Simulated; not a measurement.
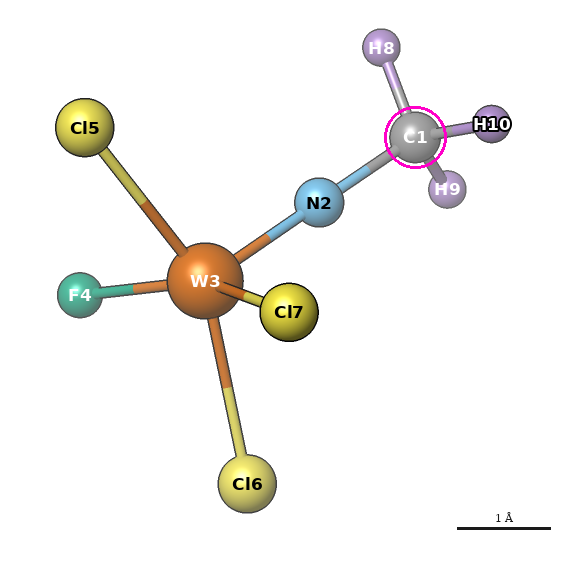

Simulated data, not a measurement (program: the program).

Orthographic view. Distant atoms are faded towards the background colour. Charge +1, doublet. Geometry: the geometry of the neutral molecule. Other spin states may lie lower.

Name the neighbours of the circled atom.

The circled atom is C1; it is bonded to N2, H8, H9, H10.

Of C1 and H10, which is nearer the viewer?

H10; the bond to C1 points away from the viewer, so it looks shorter than its 1.09 Å.

What is the shortest path along bonds from the circled atom to Cl6?

C1–N2–W3–Cl6, 3 bonds; through space the two are 4.28 Å apart.

Which atom is nearest the viewer?

Cl7, 2.7 Å in front of the mean position.

The PBE-D4/def2-TZVPP run behind this (10 atoms in its input) needed 47 s of wall time on one NVIDIA H100 GPU, with 2 threads of AMD EPYC 7R13. The host and GPU were shared, and the program was a development build.
